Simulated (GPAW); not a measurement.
CH₆BN: property calculation

The run: property calculation of CH₆BN. Method and program: PBE/dzp, RKS, scalar-relativistic datasets (GPAW 26.7.0).

The geometry comes from this level: GFN2-xTB.

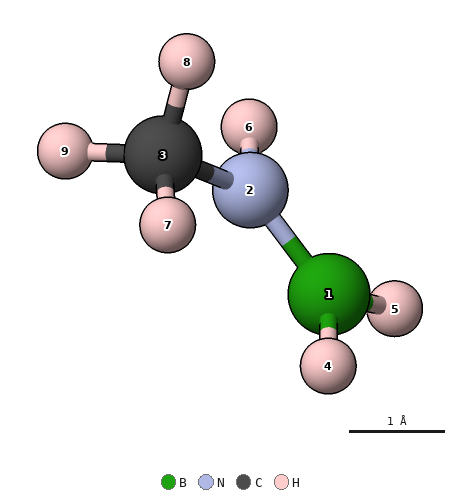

**Figure 1.** The input geometry (ball-and-stick view, seen at a tilt; atoms are numbered from 1 in the order of the input).

**Results in brief**

```tsv
quantity	value
outcome	converged
energy relative to the program's reference atoms	−44.7742 eV
basis functions	69
largest force	1.355 eV/Å
HOMO	−6.53 eV
LUMO	−0.36 eV
dipole moment	2.30 D
hardware	1 thread of Arm Neoverse N1, 24 GiB of memory available, shared host
wall time	20 s
peak memory	0.73 GiB
```

**Input (run.py)**
```python
import numpy as np
from ase.io import read
from ase.units import Debye
from gpaw import GPAW

# Structure
system = read('gs.xyz')
system.center(vacuum=4.5)

# Calculator
dft = GPAW(mode='lcao', h=0.18, basis='dzp', xc='PBE', maxiter=150, txt='-')
system.calc = dft

energy = system.get_potential_energy()
print(f'Energy: {energy:.5f} eV')
forces = system.get_forces()
print('Forces (eV/Ang)')
for symbol, f in zip(system.symbols, forces):
    print(f'{symbol:2} {f[0]:9.4f} {f[1]:9.4f} {f[2]:9.4f}')
dipole = system.get_dipole_moment() / Debye
print(f'Dipole                  {np.linalg.norm(dipole):.3f} D')
homo, lumo = dft.get_homo_lumo()
print(f'HOMO = {homo:.3f} eV')
print(f'LUMO                    {lumo:.3f} eV')
print(f'Gap: {lumo - homo:.3f} eV')
```

**File gs.xyz**
```
9

B     -0.825230     0.736420    -0.879390
N      0.113990     0.494130     0.096230
C      0.551170    -0.786950     0.600060
H     -1.363250    -0.170810    -1.390630
H     -1.061500     1.846560    -1.170790
H      0.591970     1.258190     0.553690
H      0.017630    -1.578680     0.077860
H      1.625290    -0.923460     0.441120
H      0.349930    -0.875400     1.671840
```

Command:
```bash
python3 run.py
```

**The program's output**
```
__  _  _
 | _ |_)|_||  |
 |__||  | ||/\| - 26.7.0

units:  Angstrom and eV
cores:  1
OpenMP: False

Versions:
  Python: 3.12.14
  ASE:    3.29.0
  Numpy:  2.5.5
  Scipy:  1.18.1
  Libxc:  7.0.0

        _gpaw.cpython-312-aarch64-linux-gnu.so

Input parameters:
  mode=LCAO(),
  basis={'default': 'dzp'},
  h=0.18,
  maxiter=150,
  xc=XC(name='PBE')
         .----------------------------.
        /|                            |
       / |                            |
      /  |                            |
     /   |                            |
    /    |                            |
   /     |                            |
  /      |                            |
 *       |                            |
 |       |                            |
 |       |         H H                |
 |       |          N                 |
 |       |        B C H               |
 |       |        H                   |
 |       |      H                     |
 |       .----------------------------.
 |      /                            /
 |     /                            /
 |    /                            /
 |   /                            /
 |  /                            /
 | /                            /
 |/                            /
 *----------------------------*

Atoms  # Å, Bohr magnetons
|   | symbol |        x |        y |        z |    initial magnetic moments |
|---|--------|----------|----------|----------|-----------------------------|
| 0 |      B | 5.038020 | 6.815100 | 5.011240 | ( 0.0000,  0.0000,  0.0000) |
| 1 |      N | 5.977240 | 6.572810 | 5.986860 | ( 0.0000,  0.0000,  0.0000) |
| 2 |      C | 6.414420 | 5.291730 | 6.490690 | ( 0.0000,  0.0000,  0.0000) |
| 3 |      H | 4.500000 | 5.907870 | 4.500000 | ( 0.0000,  0.0000,  0.0000) |
| 4 |      H | 4.801750 | 7.925240 | 4.719840 | ( 0.0000,  0.0000,  0.0000) |
| 5 |      H | 6.455220 | 7.336870 | 6.444320 | ( 0.0000,  0.0000,  0.0000) |
| 6 |      H | 5.880880 | 4.500000 | 5.968490 | ( 0.0000,  0.0000,  0.0000) |
| 7 |      H | 7.488540 | 5.155220 | 6.331750 | ( 0.0000,  0.0000,  0.0000) |
| 8 |      H | 6.213180 | 5.203280 | 7.562470 | ( 0.0000,  0.0000,  0.0000) |

Unit cell  # Å
| periodic |         x |         y |         z |   lengths |    angles |
|----------|-----------|-----------|-----------|-----------|-----------|
|       no | 11.988540 |  0.000000 |  0.000000 | 11.988540 | 90.000000 |
|       no |  0.000000 | 12.425240 |  0.000000 | 12.425240 | 90.000000 |
|       no |  0.000000 |  0.000000 | 12.062470 | 12.062470 | 90.000000 |

Number of symmetries: 1
Symmetry operations  # r_c * U_cc + t_c -> r_c
|   | kind |            matrix            |
|---|------|------------------------------|
| 0 |  E   |  1, 0, 0,  0, 1, 0,  0, 0, 1 |

BZ-sampling:
  Number of BZ points: 1
  Number of IBZ points: 1

  Monkhorst-Pack size: [1, 1, 1]
  Monkhorst-Pack shift: [0, 0, 0]

K-points  # in reciprocal-cell coordinates
|   |                                coordinates |     weight |
|---|--------------------------------------------|------------|
| 0 | (  0.00000000,   0.00000000,   0.00000000) | 1.00000000 |

basis functions: 69
Spin-components: 1 (collinear spins)
Bands:           15
Projectors:      33
Spin-degeneracy: 2
Datatype:        <class 'float'>

  Storage: CPU
  Wave functions: 8_280 bytes (8_280 per core)

Parallelization:
  kpt:    1
  domain: 1
  band:   1

Density:
  Valence electrons: 18.0
  Components: 1
  Grid points: [68 68 68]
  Charge: 0.0  # |e|

Potential:
  Grid points: [68 68 68]

species:
  B:
    name:    Boron
    Z:       5.0
    valence: 3
    core:    2
    charge:  0.0  # [|e|]
    file:    B.PBE.gz
    compensation charges:
      type: gauss
      rc: 0.20  # [Å]
      lmax: 2
    cutoffs:
      filter: 1.14  # [Å]
      core: 1.38  # [Å]
    projectors
    | kind |    occ | energy [eV] | rcut [Å] |
    |------|--------|-------------|----------|
    |   2s |  2.000 |      -9.443 |    0.635 |
    |   2p |  1.000 |      -3.606 |    0.635 |
    |    s |        |      17.768 |    0.635 |
    |    p |        |      23.605 |    0.635 |
    |    d |        |       0.000 |    0.635 |

    LCAO basis set for B:
      Name: dzp
      File: B.dzp.basis.gz
      Number of radial functions: 5
      Number of spherical harmonics: 13
        l=0, rc=6.6719 Bohr: 2s-sz confined orbital
        l=1, rc=8.2188 Bohr: 2p-sz confined orbital
        l=0, rc=3.7500 Bohr: 2s-dz split-valence wave
        l=1, rc=4.6094 Bohr: 2p-dz split-valence wave
        l=2, rc=8.2188 Bohr: d-type Gaussian polarization
      Number of RI-basis functions 0

  N:
    name:    Nitrogen
    Z:       7.0
    valence: 5
    core:    2
    charge:  0.0  # [|e|]
    file:    N.PBE.gz
    compensation charges:
      type: gauss
      rc: 0.18  # [Å]
      lmax: 2
    cutoffs:
      filter: 1.11  # [Å]
      core: 0.96  # [Å]
    projectors
    | kind |    occ | energy [eV] | rcut [Å] |
    |------|--------|-------------|----------|
    |   2s |  2.000 |     -18.583 |    0.603 |
    |   2p |  3.000 |      -7.089 |    0.529 |
    |    s |        |       8.629 |    0.603 |
    |    p |        |      20.123 |    0.529 |
    |    d |        |       0.000 |    0.577 |

    LCAO basis set for N:
      Name: dzp
      File: N.dzp.basis.gz
      Number of radial functions: 5
      Number of spherical harmonics: 13
        l=0, rc=4.8594 Bohr: 2s-sz confined orbital
        l=1, rc=6.0625 Bohr: 2p-sz confined orbital
        l=0, rc=2.6094 Bohr: 2s-dz split-valence wave
        l=1, rc=3.2656 Bohr: 2p-dz split-valence wave
        l=2, rc=6.0625 Bohr: d-type Gaussian polarization
      Number of RI-basis functions 0

  C:
    name:    Carbon
    Z:       6.0
    valence: 4
    core:    2
    charge:  0.0  # [|e|]
    file:    C.PBE.gz
    compensation charges:
      type: gauss
      rc: 0.20  # [Å]
      lmax: 2
    cutoffs:
      filter: 1.14  # [Å]
      core: 1.14  # [Å]
    projectors
    | kind |    occ | energy [eV] | rcut [Å] |
    |------|--------|-------------|----------|
    |   2s |  2.000 |     -13.751 |    0.635 |
    |   2p |  2.000 |      -5.284 |    0.635 |
    |    s |        |      13.461 |    0.635 |
    |    p |        |      21.927 |    0.635 |
    |    d |        |       0.000 |    0.635 |

    LCAO basis set for C:
      Name: dzp
      File: C.dzp.basis.gz
      Number of radial functions: 5
      Number of spherical harmonics: 13
        l=0, rc=5.5469 Bohr: 2s-sz confined orbital
        l=1, rc=6.6719 Bohr: 2p-sz confined orbital
        l=0, rc=3.0312 Bohr: 2s-dz split-valence wave
        l=1, rc=3.7500 Bohr: 2p-dz split-valence wave
        l=2, rc=6.6719 Bohr: d-type Gaussian polarization
      Number of RI-basis functions 0

  H:
    name:    Hydrogen
    Z:       1.0
    valence: 1
    core:    0
    charge:  0.0  # [|e|]
    file:    H.PBE.gz
    compensation charges:
      type: gauss
      rc: 0.15  # [Å]
      lmax: 2
    cutoffs:
      filter: 0.85  # [Å]
      core: 0.53  # [Å]
    projectors
    | kind |    occ | energy [eV] | rcut [Å] |
    |------|--------|-------------|----------|
    |   1s |  1.000 |      -6.494 |    0.476 |
    |    s |        |      20.717 |    0.476 |
    |    p |        |       0.000 |    0.476 |

    LCAO basis set for H:
      Name: dzp
      File: H.dzp.basis.gz
      Number of radial functions: 3
      Number of spherical harmonics: 5
        l=0, rc=6.4219 Bohr: 1s-sz confined orbital
        l=0, rc=3.6094 Bohr: 1s-dz split-valence wave
        l=1, rc=6.4219 Bohr: p-type Gaussian polarization
      Number of RI-basis functions 0

Reference energy: -3253.780160  # eV

eigensolver:
  <gpaw.new.lcao.eigensolver.LCAOEigensolver object at 0xea5905a87050>
density mixing:
  MSR1-Mixer
  Pratt-step length: 0.05
  Maximum mixing coefficient: 0.75
  Old densities: 10
  SVD Regularization: 0.005
  Good broyden scale: 1.0
  Trust region scale: 1.0
  Backstep threshold: 4.0
  History deletion threshold: 6.0
  Fourier metric: weight=20.0, sigma=0.015

occupation numbers:
  # Zero width

FastPoissonSolver using
    Stencil: 6*3+1=19 point O(h^6) finite-difference Laplacian
    FFT axes: []
    FST axes: [np.int64(0), np.int64(1), np.int64(2)]

xc functional:
  name: PBE with 2 nearest neighbor stencil
interpolation: tri-quintic # 5. degree polynomial

         .----------------------------.
        /|                            |
       / |                            |
      /  |                            |
     /   |                            |
    /    |                            |
   /     |                            |
  /      |                            |
 *       |                            |
 |       |                            |
 |       |         H H                |
 |       |          N                 |
 |       |        B C H               |
 |       |        H                   |
 |       |      H                     |
 |       .----------------------------.
 |      /                            /
 |     /                            /
 |    /                            /
 |   /                            /
 |  /                            /
 | /                            /
 |/                            /
 *----------------------------*

Atoms  # Å, Bohr magnetons
|   | symbol |        x |        y |        z |    initial magnetic moments |
|---|--------|----------|----------|----------|-----------------------------|
| 0 |      B | 5.038020 | 6.815100 | 5.011240 | ( 0.0000,  0.0000,  0.0000) |
| 1 |      N | 5.977240 | 6.572810 | 5.986860 | ( 0.0000,  0.0000,  0.0000) |
| 2 |      C | 6.414420 | 5.291730 | 6.490690 | ( 0.0000,  0.0000,  0.0000) |
| 3 |      H | 4.500000 | 5.907870 | 4.500000 | ( 0.0000,  0.0000,  0.0000) |
| 4 |      H | 4.801750 | 7.925240 | 4.719840 | ( 0.0000,  0.0000,  0.0000) |
| 5 |      H | 6.455220 | 7.336870 | 6.444320 | ( 0.0000,  0.0000,  0.0000) |
| 6 |      H | 5.880880 | 4.500000 | 5.968490 | ( 0.0000,  0.0000,  0.0000) |
| 7 |      H | 7.488540 | 5.155220 | 6.331750 | ( 0.0000,  0.0000,  0.0000) |
| 8 |      H | 6.213180 | 5.203280 | 7.562470 | ( 0.0000,  0.0000,  0.0000) |

Unit cell  # Å
| periodic |         x |         y |         z |   lengths |    angles |
|----------|-----------|-----------|-----------|-----------|-----------|
|       no | 11.988540 |  0.000000 |  0.000000 | 11.988540 | 90.000000 |
|       no |  0.000000 | 12.425240 |  0.000000 | 12.425240 | 90.000000 |
|       no |  0.000000 |  0.000000 | 12.062470 | 12.062470 | 90.000000 |

Number of symmetries: 1
Symmetry operations  # r_c * U_cc + t_c -> r_c
|   | kind |            matrix            |
|---|------|------------------------------|
| 0 |  E   |  1, 0, 0,  0, 1, 0,  0, 0, 1 |

BZ-sampling:
  Number of BZ points: 1
  Number of IBZ points: 1

  Monkhorst-Pack size: [1, 1, 1]
  Monkhorst-Pack shift: [0, 0, 0]

K-points  # in reciprocal-cell coordinates
|   |                                coordinates |     weight |
|---|--------------------------------------------|------------|
| 0 | (  0.00000000,   0.00000000,   0.00000000) | 1.00000000 |

basis functions: 69
Spin-components: 1 (collinear spins)
Bands:           15
Projectors:      33
Spin-degeneracy: 2
Datatype:        <class 'float'>

  Storage: CPU
  Wave functions: 8_280 bytes (8_280 per core)

Parallelization:
  kpt:    1
  domain: 1
  band:   1

Density:
  Valence electrons: 18.0
  Components: 1
  Grid points: [68 68 68]
  Charge: 0.0  # |e|

Potential:
  Grid points: [68 68 68]

species:
  B:
    name:    Boron
    Z:       5.0
    valence: 3
    core:    2
    charge:  0.0  # [|e|]
    file:    B.PBE.gz
    compensation charges:
      type: gauss
      rc: 0.20  # [Å]
      lmax: 2
    cutoffs:
      filter: 1.14  # [Å]
      core: 1.38  # [Å]
    projectors
    | kind |    occ | energy [eV] | rcut [Å] |
    |------|--------|-------------|----------|
    |   2s |  2.000 |      -9.443 |    0.635 |
    |   2p |  1.000 |      -3.606 |    0.635 |
    |    s |        |      17.768 |    0.635 |
    |    p |        |      23.605 |    0.635 |
    |    d |        |       0.000 |    0.635 |

    LCAO basis set for B:
      Name: dzp
      File: B.dzp.basis.gz
      Number of radial functions: 5
      Number of spherical harmonics: 13
        l=0, rc=6.6719 Bohr: 2s-sz confined orbital
        l=1, rc=8.2188 Bohr: 2p-sz confined orbital
        l=0, rc=3.7500 Bohr: 2s-dz split-valence wave
        l=1, rc=4.6094 Bohr: 2p-dz split-valence wave
        l=2, rc=8.2188 Bohr: d-type Gaussian polarization
      Number of RI-basis functions 0

  N:
    name:    Nitrogen
    Z:       7.0
    valence: 5
    core:    2
    charge:  0.0  # [|e|]
    file:    N.PBE.gz
    compensation charges:
      type: gauss
      rc: 0.18  # [Å]
      lmax: 2
    cutoffs:
      filter: 1.11  # [Å]
      core: 0.96  # [Å]
    projectors
    | kind |    occ | energy [eV] | rcut [Å] |
    |------|--------|-------------|----------|
    |   2s |  2.000 |     -18.583 |    0.603 |
    |   2p |  3.000 |      -7.089 |    0.529 |
    |    s |        |       8.629 |    0.603 |
    |    p |        |      20.123 |    0.529 |
    |    d |        |       0.000 |    0.577 |

    LCAO basis set for N:
      Name: dzp
      File: N.dzp.basis.gz
      Number of radial functions: 5
      Number of spherical harmonics: 13
        l=0, rc=4.8594 Bohr: 2s-sz confined orbital
        l=1, rc=6.0625 Bohr: 2p-sz confined orbital
        l=0, rc=2.6094 Bohr: 2s-dz split-valence wave
        l=1, rc=3.2656 Bohr: 2p-dz split-valence wave
        l=2, rc=6.0625 Bohr: d-type Gaussian polarization
      Number of RI-basis functions 0

  C:
    name:    Carbon
    Z:       6.0
    valence: 4
    core:    2
    charge:  0.0  # [|e|]
    file:    C.PBE.gz
    compensation charges:
      type: gauss
      rc: 0.20  # [Å]
      lmax: 2
    cutoffs:
      filter: 1.14  # [Å]
      core: 1.14  # [Å]
    projectors
    | kind |    occ | energy [eV] | rcut [Å] |
    |------|--------|-------------|----------|
    |   2s |  2.000 |     -13.751 |    0.635 |
    |   2p |  2.000 |      -5.284 |    0.635 |
    |    s |        |      13.461 |    0.635 |
    |    p |        |      21.927 |    0.635 |
    |    d |        |       0.000 |    0.635 |

    LCAO basis set for C:
      Name: dzp
      File: C.dzp.basis.gz
      Number of radial functions: 5
      Number of spherical harmonics: 13
        l=0, rc=5.5469 Bohr: 2s-sz confined orbital
        l=1, rc=6.6719 Bohr: 2p-sz confined orbital
        l=0, rc=3.0312 Bohr: 2s-dz split-valence wave
        l=1, rc=3.7500 Bohr: 2p-dz split-valence wave
        l=2, rc=6.6719 Bohr: d-type Gaussian polarization
      Number of RI-basis functions 0

  H:
    name:    Hydrogen
    Z:       1.0
    valence: 1
    core:    0
    charge:  0.0  # [|e|]
    file:    H.PBE.gz
    compensation charges:
      type: gauss
      rc: 0.15  # [Å]
      lmax: 2
    cutoffs:
      filter: 0.85  # [Å]
      core: 0.53  # [Å]
    projectors
    | kind |    occ | energy [eV] | rcut [Å] |
    |------|--------|-------------|----------|
    |   1s |  1.000 |      -6.494 |    0.476 |
    |    s |        |      20.717 |    0.476 |
    |    p |        |       0.000 |    0.476 |

    LCAO basis set for H:
      Name: dzp
      File: H.dzp.basis.gz
      Number of radial functions: 3
      Number of spherical harmonics: 5
        l=0, rc=6.4219 Bohr: 1s-sz confined orbital
        l=0, rc=3.6094 Bohr: 1s-dz split-valence wave
        l=1, rc=6.4219 Bohr: p-type Gaussian polarization
      Number of RI-basis functions 0

Reference energy: -3253.780160  # eV

eigensolver:
  <gpaw.new.lcao.eigensolver.LCAOEigensolver object at 0xea59039b9e50>
density mixing:
  MSR1-Mixer
  Pratt-step length: 0.05
  Maximum mixing coefficient: 0.75
  Old densities: 10
  SVD Regularization: 0.005
  Good broyden scale: 1.0
  Trust region scale: 1.0
  Backstep threshold: 4.0
  History deletion threshold: 6.0
  Fourier metric: weight=20.0, sigma=0.015

occupation numbers:
  # Zero width

FastPoissonSolver using
    Stencil: 6*3+1=19 point O(h^6) finite-difference Laplacian
    FFT axes: []
    FST axes: [np.int64(0), np.int64(1), np.int64(2)]

xc functional:
  name: PBE with 2 nearest neighbor stencil
interpolation: tri-quintic # 5. degree polynomial

Initialization done in: 7.814 s

convergence criteria:
- Maximum [total energy] change in last 3 cyles: 0.0005 eV / valence electron
- Maximum integral of absolute [dens]ity change: 0.0001 electrons / valence electron
- Maximum integral of absolute [eigenst]ate change: 4e-08 eV^2 / valence electron
maximum number of iterations: 150

SCF iterations
|iter     |     time |      energy | eigst |  dens |
|---------|----------|-------------|-------|-------|
|iter:   1| 00:00:08 |  -47.343404 |      c|       |
|iter:   2| 00:00:09 |  -46.928833 |      c| -0.65 |
|iter:   3| 00:00:10 |  -44.814979 |      c| -0.69 |
|iter:   4| 00:00:11 |  -44.775246 |      c| -1.35 |
|iter:   5| 00:00:12 |  -44.774644 |      c| -2.00 |
|iter:   6| 00:00:14 |  -44.774206c|      c| -2.35 |
|iter:   7| 00:00:16 |  -44.774237c|      c| -2.79 |
|iter:   8| 00:00:17 |  -44.774238c|      c| -3.50 |
|iter:   9| 00:00:18 |  -44.774238c|      c| -4.26c|

Converged in 9 steps
SCF loop duration: 10.477 s (1.164 s/step)
Energy contributions relative to reference atoms: (reference = -3253.780160)

Energy contributions:
  Kinetic:          40.155763
  Coulomb:         -43.842973
  Zero:              0.314117
  External:          0.000000
  Xc:              -41.401146
  Entropy:           0.000000
  Spinorbit:         0.000000
  ----------------------------
  Free energy:     -44.774238
  Extrapolated:    -44.774238

dipole moment: (0.325965, -0.091651, 0.338361)  # |e|*Ang

Fermi level: -3.447
Eigenvalues  # (at kpt = [0.000, 0.000, 0.000])
| band index |      eig [eV] | occ [0-2] |
|------------|---------------|-----------|
|          0 |       -22.467 |     2.000 |
|          1 |       -16.860 |     2.000 |
|          2 |       -13.304 |     2.000 |
|          3 |       -11.663 |     2.000 |
|          4 |       -10.717 |     2.000 |
|          5 |        -9.775 |     2.000 |
|          6 |        -8.959 |     2.000 |
|          7 |        -7.399 |     2.000 |
|          8 |        -6.531 |     2.000 |
|          9 |        -0.362 |     0.000 |
|         10 |         1.589 |     0.000 |
|         11 |         2.635 |     0.000 |
|         12 |         3.233 |     0.000 |
|         13 |         3.682 |     0.000 |
|         14 |         4.205 |     0.000 |

Gap: 6.169 eV
Transition (v -> c):
  (s=0, k=0, n=8, [0.00, 0.00, 0.00]) -> (s=0, k=0, n=9, [0.00, 0.00, 0.00])
No difference between direct/indirect transitions
vacuum-level: 0.000  # V
Energy: -44.77424 eV

Forces  # eV/Ang
|        x |        y |        z |
|----------|----------|----------|
|  0.14849 |  0.02042 |  0.15345 |  # B    0
|  0.24142 | -0.34357 |  0.33223 |  # N    1
| -0.06372 |  0.24812 | -0.08145 |  # C    2
| -0.61054 | -1.05858 | -0.58515 |  # H    3
| -0.26869 |  1.26772 | -0.33482 |  # H    4
|  0.32580 |  0.79314 |  0.30315 |  # H    5
| -0.37581 | -0.58443 | -0.36033 |  # H    6
|  0.71799 | -0.17218 | -0.06901 |  # H    7
| -0.09834 | -0.14084 |  0.73297 |  # H    8

Force computation time: 0.558  # s
Forces (eV/Ang)
B     0.1485    0.0204    0.1534
N     0.2414   -0.3436    0.3322
C    -0.0637    0.2481   -0.0814
H    -0.6105   -1.0586   -0.5851
H    -0.2687    1.2677   -0.3348
H     0.3258    0.7931    0.3032
H    -0.3758   -0.5844   -0.3603
H     0.7180   -0.1722   -0.0690
H    -0.0983   -0.1408    0.7330
Dipole                  2.299 D
HOMO = -6.531 eV
LUMO                    -0.362 eV
Gap: 6.169 eV
```

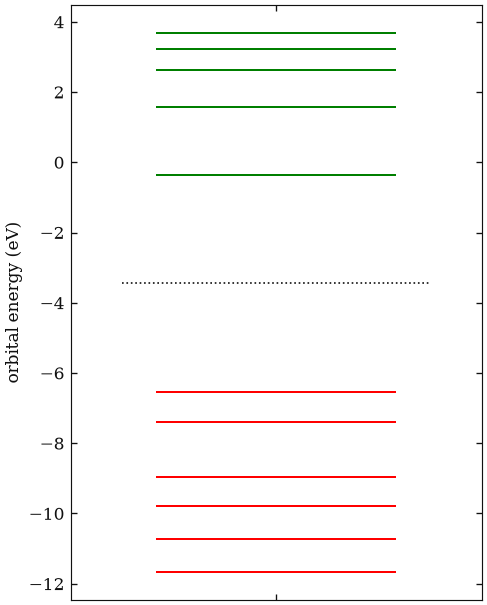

**Figure 2.** Orbital energies near the frontier; the dotted line parts filled from empty levels, and levels within 0.02 eV of each other stand side by side. Highest filled −6.53 eV, lowest empty −0.36 eV, 6.17 eV apart.
